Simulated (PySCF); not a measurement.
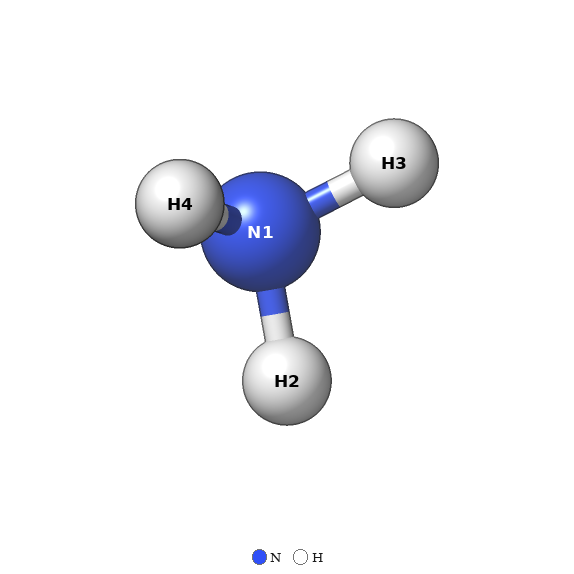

Atoms carry their numbers in the input. Computed geometry: PBE0-D4/def2-TZVP optimisation. No frequency run is at hand to confirm it as a minimum.

### How are the neighbours of atom 1 arranged?

N1 has 3 neighbours (H2 at 1.01, H3 at 1.01, H4 at 1.01 Å); the arrangement is trigonal pyramidal.

The PBE0-D4/def2-TZVP relaxation behind this (4 atoms in its input) took 2.9 s of wall time on 4 threads of Intel Xeon Platinum 8581C. The host was shared with other jobs.
